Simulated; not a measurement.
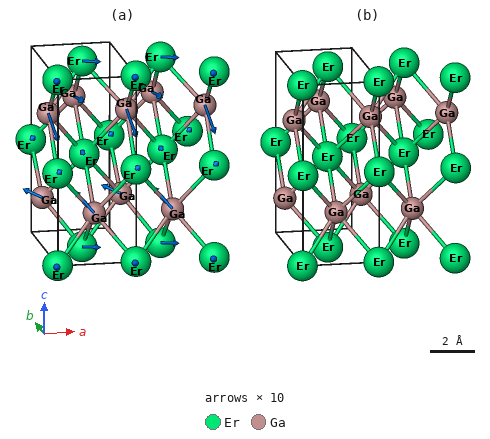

The structure of solid ErGa (a generated structure, set up in P1) (coarse preliminary run) before (left) and after (right) a relaxation, at one scale. The blue arrows give the displacements (the part carried along by the change of the cell is left out), magnified 10 times.

The picture is a ball-and-stick view of the cell of the calculation, repeated 2 × 1 × 1 with one cell outlined, seen slightly off an axis.

Computed with DFT PBE, scalar-relativistic, plane waves, PAW; 4f electrons in the core of a trivalent norm-conserving potential. Set-up: plane-wave cutoff 770 eV; k-point mesh 6 × 4 × 4; occupations gaussian; smearing width 0.2 eV; no spin polarisation; cell and atoms relaxed; force threshold 0.025 eV/Å; at most 60 steps.

Question: Summarise the run.

Answer: The run was cut off at its time limit before the relaxation converged, so the last structure is only a point on the way. The atom that moves furthest relative to the cell is a Ga atom (0.15 Å along [1 0 −1]). By element the largest moves are Ga 0.15 Å, Er 0.09 Å. Cell: a 3.703 → 3.601 Å (−2.7 %), b 6.304 → 6.225 Å (−1.3 %), c 8.888 → 8.639 Å (−2.8 %), γ 89.5° → 90.4°. Volume −6.7 %. Near-neighbour distances that change, for instance: Er–Ga 3.175 → 2.918 Å, Er–Ga 3.146 → 2.959 Å, Er–Er 3.716 → 3.535 Å, Er–Ga 3.159 → 2.983 Å. Among the angles between lasting bonds that change: Ga–Er–Ga 101.6° → 107.1°, Er–Ga–Er 135.3° → 140.6°, Er–Ga–Er 133.8° → 138.7°. The space group stays P1 (No. 1). The energy falls by 13.0 meV per atom in 1 geometry step. Largest force component: 0.57 eV/Å at the start, 0.52 eV/Å at the end. The pressure goes from −2.25 to 1.77 GPa.

Cost: the PBE cell relaxation behind this (8 atoms in its input) was stopped at its time limit after 9.2 min of wall time on one thread of Arm Neoverse V1, with a peak memory of 1.3 GiB. Launch command: `dft run input.yaml --threads 1 --pin off --max-ram 2560MiB --backend cpu --events-out ev --progress --plain --runs-dir out`. The host was shared, and the program was a development build.
